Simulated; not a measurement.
A series of calculations on CH$_{4}$BFSi

### Relaxation

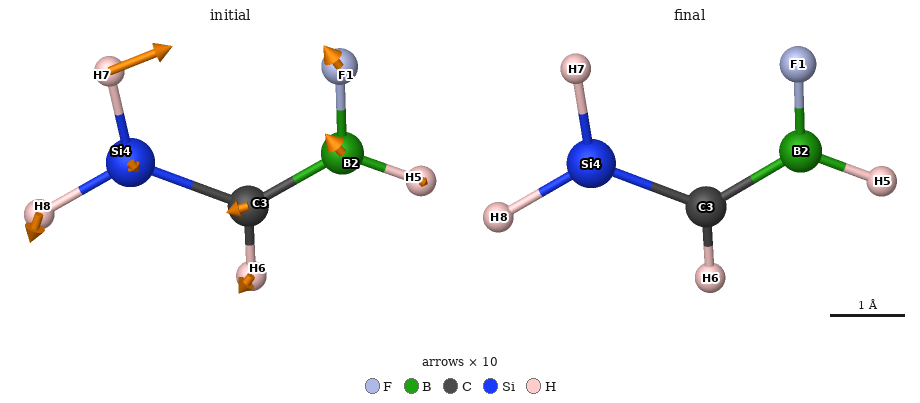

The structure of CH₄BFSi before (left) and after (right) a relaxation, at one scale. The orange arrows give the displacements, magnified 10 times.

A ball-and-stick model, seen at a tilt.

The run was meant to prepare an end point of a later path (torsion) calculation, from a guessed geometry; whether the relaxed structure still is that end point isn't judged here.

Level of theory: RKS PBE-D4/def2-SVP. (no spin polarisation; force threshold 0.015 eV/Å; at most 40 steps)

Question: What changed between the two?

Answer: H7 moves most after the best rigid fit: 0.094 Å. Largest moves by element: H 0.094 Å, F 0.041 Å, B 0.040 Å, C 0.032 Å, Si 0.019 Å. Among the contacts that change: B2–H5 1.177 → 1.222 Å, C3–Si4 1.775 → 1.735 Å, Si4–H7 1.458 → 1.495 Å, Si4–H8 1.463 → 1.499 Å. Bond angles that change, for instance: H7–Si4–H8 109.8° → 113.5°, C3–Si4–H7 125.9° → 123.0°, C3–B2–H5 125.4° → 123.2°. After 4 accepted moves (5 points after the start) the energy has fallen by 10.1 kJ/mol. The largest force component goes from 1.2 to 0.0072 eV/Å. The line search rejected the trial step at point 4 of the run, counted from 0. Cost: 13 s on 1 thread of Arm Neoverse V2 (shared host), peak memory 0.14 GiB.

### Relaxation

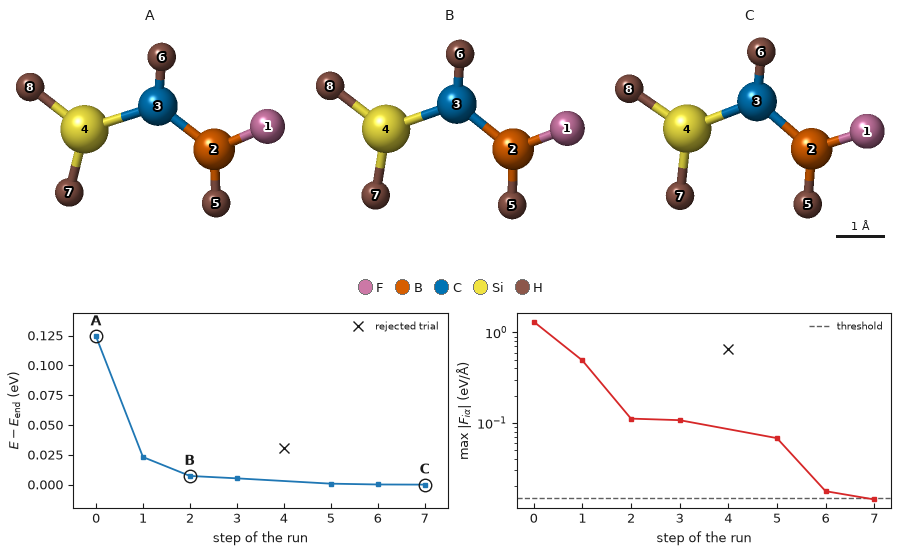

Frames of a relaxation of CH$_{4}$BFSi, marked on the history of the run. The picture is a ball-and-stick view, seen at a tilt.

The run was meant to prepare an end point of a later path (torsion) calculation, from a guessed geometry; whether the relaxed structure still is that end point isn't judged here.

These are results of an electronic-structure code, RKS PBE-D4/def2-SVP, not measurements.

The input:
```yaml
crystal:
  periodic: [false, false, false]
  atoms:
    - { symbol: F, position_ang: [-0.9147, 1.78441, 0.52813] }
    - { symbol: B, position_ang: [-0.19465, 1.36637, -0.53029] }
    - { symbol: C, position_ang: [0.3216, -0.04939, -0.56206] }
    - { symbol: Si, position_ang: [1.28259, -0.74118, -1.88461] }
    - { symbol: H, position_ang: [-0.02364, 2.17274, -1.36989] }
    - { symbol: H, position_ang: [0.09969, -0.70523, 0.2734] }
    - { symbol: H, position_ang: [1.69241, -0.04418, -3.09776] }
    - { symbol: H, position_ang: [1.78122, -2.11674, -1.91206] }
basis:
  gaussian: { orbitals: def2-SVP }
hamiltonian:
  xc: pbe
  dispersion: d4
relax:
  f_tol: 0.015
  max_steps: 40
```

Launched with:
```bash
dft run input.yaml --threads 1 --pin off --max-ram 2048MiB --backend cpu --events-out ev --progress --plain --runs-dir out
```

Q: What happens along the run?

A: The energy falls by 0.124 eV in 6 accepted moves (7 points after the start). Largest force component: 1.3 eV/Å at the start, 0.014 eV/Å at the end. The line search rejected the trial step at point 4 of the run, counted from 0. H7 moves most after the best rigid fit: 0.25 Å. Largest moves by element: H 0.25 Å, F 0.11 Å, C 0.10 Å, Si 0.06 Å, B 0.06 Å. Near-neighbour distances that change, for instance: B2–H5 1.177 → 1.225 Å, C3–Si4 1.775 → 1.733 Å, Si4–H7 1.458 → 1.495 Å, B2–C3 1.507 → 1.531 Å. Bond angles that change, for instance: B2–C3–Si4 124.6° → 117.6°, C3–Si4–H7 125.9° → 121.7°, H7–Si4–H8 109.8° → 113.7°. From step 0 to 2: H7 moves most (0.15 Å), energy −0.117 eV. From step 2 to 7: H5 moves most (0.10 Å), energy −0.007 eV.

```csv
step,"E − E(0), eV","largest force component, eV/Å",note
0,0.0000,1.3157,
1,-0.1011,0.4912,
2,-0.1169,0.1119,
3,-0.1189,0.1076,
4,-0.0933,0.6626,rejected
5,-0.1234,0.0682,
6,-0.1241,0.0177,
7,-0.1242,0.0143,
```

### Path

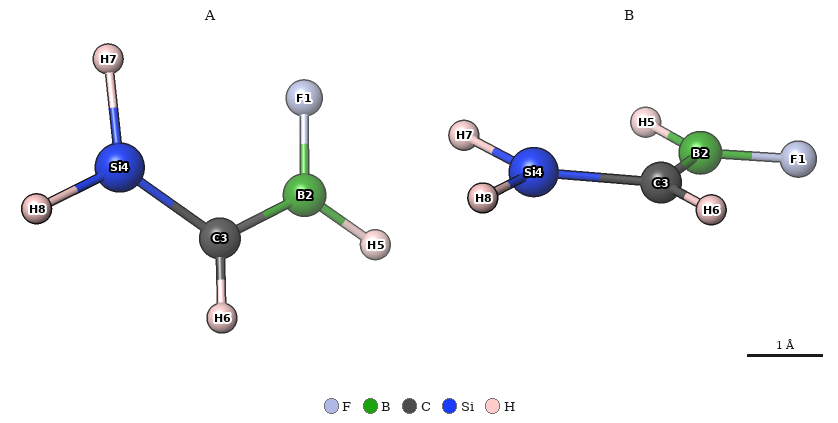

The two relaxed end points of a path for CH₄BFSi. Style: ball-and-stick. Shown at a tilt.

Level of theory: RKS PBE-D4/def2-SVP.

Run with 7 movable images; climbing image; force threshold 0.05 eV/Å; iteration limit 60.

Start:
```xyz
8

F    -0.9311    1.7757    0.5645
B    -0.2096    1.3555   -0.4951
C     0.3289   -0.0800   -0.5558
Si    0.0582   -1.2441    0.7018
H    -0.0216    2.1795   -1.3780
H     0.9169   -0.3998   -1.4333
H    -0.7208   -0.9384    1.9404
H     0.5791   -2.6485    0.6555
```

End:
```xyz
8

F    -0.0736    2.2667   -1.3456
B    -0.2439    1.3177   -0.4071
C     0.3463   -0.0832   -0.5860
Si    0.0705   -1.2389    0.6755
H    -0.8902    1.6411    0.5817
H     0.9285   -0.3598   -1.4822
H    -0.7127   -0.8934    1.9015
H     0.5750   -2.6502    0.6622
```

### Predict the minimum-energy path and its barrier.

Forward barrier 0.36 eV, backward barrier 0.41 eV, with image 4 at the top; the reaction energy is −0.05 eV. The motion is a rotation about the B2–C3 bond by about 180°. No bond forms or breaks between the ends. Among the angles between lasting bonds that change up to the highest image: B2–C3–Si4 123.0° → 127.5°, Si4–C3–H6 117.7° → 115.4°. The band converged in 8 iterations. The largest component of the band force went from 38 to 0.025 eV/Å. The climbing image converged on the top of the path. Its vibrational analysis gives one imaginary mode (258i cm⁻¹), as a transition state must have.

Energies of the converged images:

```csv
image,path (Å),E (eV)
0,0.00,0.000
1,0.55,0.027
2,1.10,0.123
3,1.65,0.273
4,2.20,0.358
5,2.74,0.273
6,3.28,0.113
7,3.83,-0.011
8,4.37,-0.054
```

The geometry at the top of the path:

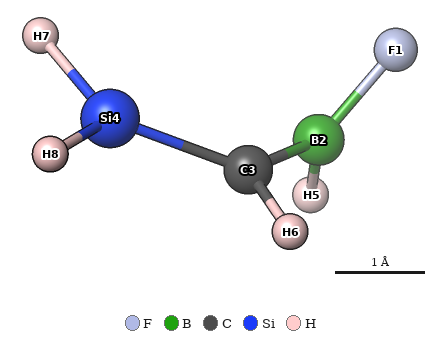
